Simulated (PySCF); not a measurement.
# C₅H₃N₃O₂: magnetic properties

Aim: compute the magnetic properties of C₅H₃N₃O₂ (`CC(=O)c1nnc(C#N)o1`).

Programs: PySCF 2.14.0, with routines of our own; each step states its level. All values are computed. Atoms count from 0.

### Step 1. The starting structure

13 atoms, charge 0, multiplicity 1; geometry from: GFN2-xTB.

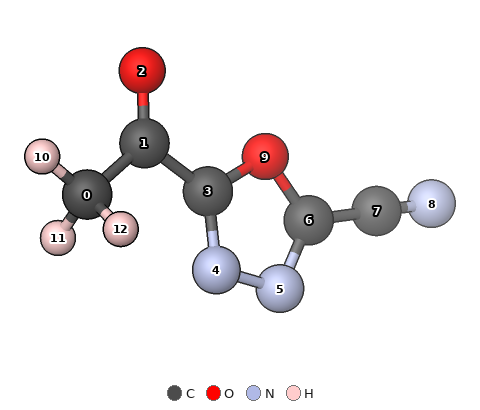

The starting geometry (carbon dark grey, oxygen red, nitrogen light blue, hydrogen pink).

### Step 2. Magnetic properties: GIAO HF/pcSseg-1

The job: settings as JSON, then the geometry in Å.

```
{"job": {"kind": "mag", "xc": "HF", "basis": "pcSseg-1", "isotopologues": 0}, "charge": 0, "multiplicity": 1}
C     -2.434652     0.033075    -0.224816
C     -1.213620     0.893354    -0.164688
O     -1.192322     2.093708    -0.234063
C      0.040521     0.108811    -0.003820
N      0.142087    -1.189860     0.079900
N      1.426393    -1.484374     0.213797
C      2.076986    -0.349566     0.208194
C      3.472757    -0.182062     0.326380
N      4.604415    -0.049487     0.422675
O      1.246154     0.697199     0.072487
H     -3.318218     0.653170    -0.344105
H     -2.347012    -0.664725    -1.054749
H     -2.507877    -0.558756     0.685080
```

Method: GIAO HF/pcSseg-1 magnetisability, rotational g tensor and spin-rotation constants, non-relativistic, gas phase.

Launch:

```console
> OMP_NUM_THREADS=1 python excited_run.py task.json out
```

This one command runs all jobs of the session in turn.

The program printed:

```text
final grid: 127552 points
cycle   1  E = -503.6755799832  dE =  3.180e+00  |g| = 1.142e+00  |ddm| = 3.702e+00
cycle   2  E = -503.8342695841  dE = -1.587e-01  |g| = 9.374e-01  |ddm| = 1.602e+00
cycle   3  E = -504.0018076775  dE = -1.675e-01  |g| = 1.282e-01  |ddm| = 8.594e-01
cycle   4  E = -504.0070868252  dE = -5.279e-03  |g| = 5.109e-02  |ddm| = 1.608e-01
cycle   5  E = -504.0079545914  dE = -8.678e-04  |g| = 1.935e-02  |ddm| = 9.759e-02
cycle   6  E = -504.0080756434  dE = -1.211e-04  |g| = 8.694e-03  |ddm| = 3.160e-02
cycle   7  E = -504.0081172125  dE = -4.157e-05  |g| = 3.565e-03  |ddm| = 2.159e-02
cycle   8  E = -504.0081241214  dE = -6.909e-06  |g| = 1.316e-03  |ddm| = 8.419e-03
cycle   9  E = -504.0081256756  dE = -1.554e-06  |g| = 5.373e-04  |ddm| = 3.704e-03
cycle  10  E = -504.0081259169  dE = -2.412e-07  |g| = 2.339e-04  |ddm| = 1.187e-03
cycle  11  E = -504.0081259816  dE = -6.479e-08  |g| = 1.141e-04  |ddm| = 5.572e-04
cycle  12  E = -504.0081259976  dE = -1.598e-08  |g| = 6.034e-05  |ddm| = 2.624e-04
cycle  13  E = -504.0081260012  dE = -3.571e-09  |g| = 2.951e-05  |ddm| = 1.193e-04
cycle  14  E = -504.0081260021  dE = -8.682e-10  |g| = 1.071e-05  |ddm| = 7.197e-05
converged SCF energy = -504.0081260021

Magnetisability tensor (1e-30 J/T^2)
     -931.14      -41.82       64.25
      -41.82     -743.91      -53.95
       64.25      -53.95    -1600.34
isotropic -1091.80   principal values   -1609.33   -936.17   -729.89
isotropic susceptibility -65.750 1e-6 cm^3/mol

Inertial axes            a          b          c
rot. const./GHz      4.1556     0.7978     0.6721
chi total           -54.150    -46.182    -96.916
chi diamagnetic    -376.437  -1525.225  -1793.184
chi paramagnetic    322.287   1479.043   1696.268
quadrupole/D A       -4.315     -8.196     12.511
g nuclear            0.5247     0.5322     0.5291
g electronic        -0.6292    -0.5544    -0.5356
g total             -0.1045    -0.0222    -0.0065

Spin-rotation constants (kHz, H = +C I.J)
atom  isotope        aa         bb         cc
  4    14N        1.362      0.160      0.033
  5    14N        1.430      0.165      0.035
  8    14N        0.272      0.172      0.169
 10     1H        0.116     -0.081     -0.079
 11     1H       -0.423     -0.048     -0.016
 12     1H       -0.424     -0.049     -0.015
  0    13C*       0.542      0.121      0.103
  1    13C*       2.483      0.296      0.135
  2    17O*      -3.122     -0.872      0.002
  3    13C*       2.259      0.264      0.147
  6    13C*       2.302      0.214      0.134
  7    13C*       0.054      0.296      0.286
  9    17O*      -1.779     -0.302     -0.077
* in the singly substituted isotopologue
```

Run time: 11 s. Hardware: 1 thread of AMD EPYC 9R45, shared host; peak memory 0.81 GiB.

Key values:

```csv
quantity,value
magnetisability,-1092·10⁻³⁰ J/T²
molar susceptibility,-65.8·10⁻⁶ cm³/mol
"rotational g (a, b, c)","-0.1045, -0.0222, -0.0065"
```

### Step 3. Magnetic properties: GIAO HSE06/6-31G

The job, as its differences from that of step 2:

```diff
@@ -1,2 +1,2 @@
-{"job": {"kind": "mag", "xc": "HF", "basis": "pcSseg-1", "isotopologues": 0}, "charge": 0, "multiplicity": 1}
+{"job": {"kind": "mag", "xc": "HSE06", "basis": "6-31G", "scf": {"aux": "def2-universal-jkfit"}}, "charge": 0, "multiplicity": 1}
 C     -2.434652     0.033075    -0.224816
```

Level: GIAO HSE06/6-31G magnetisability, rotational g tensor and spin-rotation constants, non-relativistic, gas phase.

The program printed:

```text
final grid: 127552 points
cycle   1  E = -505.9972671085  dE =  2.476e+00  |g| = 1.012e+00  |ddm| = 4.681e+00
cycle   2  E = -503.0778625218  dE =  2.919e+00  |g| = 2.975e+00  |ddm| = 4.452e+00
cycle   3  E = -506.1060110318  dE = -3.028e+00  |g| = 7.028e-01  |ddm| = 3.779e+00
cycle   4  E = -506.2316576745  dE = -1.256e-01  |g| = 1.653e-01  |ddm| = 8.320e-01
cycle   5  E = -506.2331900906  dE = -1.532e-03  |g| = 1.709e-01  |ddm| = 3.285e-01
cycle   6  E = -506.2389425360  dE = -5.752e-03  |g| = 5.691e-02  |ddm| = 2.088e-01
cycle   7  E = -506.2396079903  dE = -6.655e-04  |g| = 1.477e-02  |ddm| = 7.836e-02
cycle   8  E = -506.2396613456  dE = -5.336e-05  |g| = 4.313e-03  |ddm| = 2.157e-02
cycle   9  E = -506.2396651042  dE = -3.759e-06  |g| = 1.517e-03  |ddm| = 6.284e-03
cycle  10  E = -506.2396655241  dE = -4.199e-07  |g| = 7.663e-04  |ddm| = 2.160e-03
cycle  11  E = -506.2396656424  dE = -1.184e-07  |g| = 2.222e-04  |ddm| = 1.116e-03
cycle  12  E = -506.2396656534  dE = -1.100e-08  |g| = 7.838e-05  |ddm| = 3.105e-04
cycle  13  E = -506.2396656547  dE = -1.276e-09  |g| = 2.441e-05  |ddm| = 1.065e-04
cycle  14  E = -506.2396656548  dE = -1.113e-10  |g| = 1.055e-05  |ddm| = 3.481e-05
converged SCF energy = -506.2396656548

Magnetisability tensor (1e-30 J/T^2)
     -858.87      -54.75       70.29
      -54.75     -660.47      -59.21
       70.29      -59.21    -1585.13
isotropic -1034.83   principal values   -1594.98   -869.14   -640.36
isotropic susceptibility -62.319 1e-6 cm^3/mol

Inertial axes            a          b          c
rot. const./GHz      4.1556     0.7978     0.6721
chi total           -49.417    -41.487    -96.052
chi diamagnetic    -374.333  -1522.207  -1790.465
chi paramagnetic    324.916   1480.720   1694.413
quadrupole/D A       -3.449     -8.883     12.332
g nuclear            0.5247     0.5322     0.5291
g electronic        -0.6343    -0.5550    -0.5350
g total             -0.1096    -0.0228    -0.0059

Spin-rotation constants (kHz, H = +C I.J)
atom  isotope        aa         bb         cc
  4    14N        1.237      0.151      0.033
  5    14N        1.282      0.153      0.034
  8    14N        0.246      0.156      0.152
 10     1H        0.100     -0.082     -0.087
 11     1H       -0.442     -0.050     -0.017
 12     1H       -0.443     -0.051     -0.017
  0    13C*       0.509      0.120      0.098
  1    13C*       2.237      0.290      0.131
  2    17O*      -2.869     -0.911     -0.001
  3    13C*       1.967      0.247      0.145
  6    13C*       1.965      0.202      0.134
  7    13C*       0.162      0.267      0.253
  9    17O*      -1.858     -0.301     -0.078
* in the singly substituted isotopologue
```

Run time: 20 s. Hardware: 1 thread of AMD EPYC 9R45, shared host; peak memory 0.56 GiB.

From this job:

```
              quantity                      value
       magnetisability           -1035·10⁻³⁰ J/T²
  molar susceptibility         -62.3·10⁻⁶ cm³/mol
rotational g (a, b, c)  -0.1096, -0.0228, -0.0059
```

### Step 4. Magnetic properties: SCAN/cc-pVDZ

The job, as its differences from that of step 3:

```diff
@@ -1,2 +1,2 @@
-{"job": {"kind": "mag", "xc": "HSE06", "basis": "6-31G", "scf": {"aux": "def2-universal-jkfit"}}, "charge": 0, "multiplicity": 1}
+{"job": {"kind": "mag", "xc": "SCAN", "basis": "cc-pVDZ", "scf": {"max_cycle": 52}}, "charge": 0, "multiplicity": 1}
 C     -2.434652     0.033075    -0.224816
```

Method: SCAN/cc-pVDZ.

The program printed:

```text
NotImplementedError: meta-GGA with London orbitals
```

It took 24 s on 1 thread of AMD EPYC 9R45, shared host; peak memory 0.47 GiB.

Diagnosis: This response code has no terms for the kinetic-energy density, so it refuses meta-GGA functionals here. The remedy is to take a GGA or a hybrid, or another code.

### Step 5. The levels compared

| level | ξ (10⁻³⁰ J/T²) | g(a) | g(b) | gap (eV) | functions | time |
| --- | --- | --- | --- | --- | --- | --- |
| GIAO HF/pcSseg-1 | -1092 | -0.1045 | -0.0222 | 11.91 | 185 | 11 s |
| GIAO HSE06/6-31G | -1035 | -0.1096 | -0.0228 | 4.46 | 96 | 20 s |

### Step 6. Outcome

| quantity | value |
| --- | --- |
| magnetisability (step 2, GIAO HF/pcSseg-1) | -1092·10⁻³⁰ J/T² |
| molar susceptibility (step 2, GIAO HF/pcSseg-1) | -65.8·10⁻⁶ cm³/mol |
| rotational g (a, b, c) (step 2, GIAO HF/pcSseg-1) | -0.1045, -0.0222, -0.0065 |
| magnetisability over the levels | -1092 to -1035·10⁻³⁰ J/T² |
| runs | 1 failed, 0 ended on unsound input |

**Reading.** The magnetisability spreads by 5.4 % over 2 levels, from GIAO HF/pcSseg-1 (11 s) to GIAO HSE06/6-31G (20 s); the runs took 11 s to 20 s. Two levels can agree by chance, so this spread shows no convergence. Vibrational averaging and real surroundings are missing from these values.
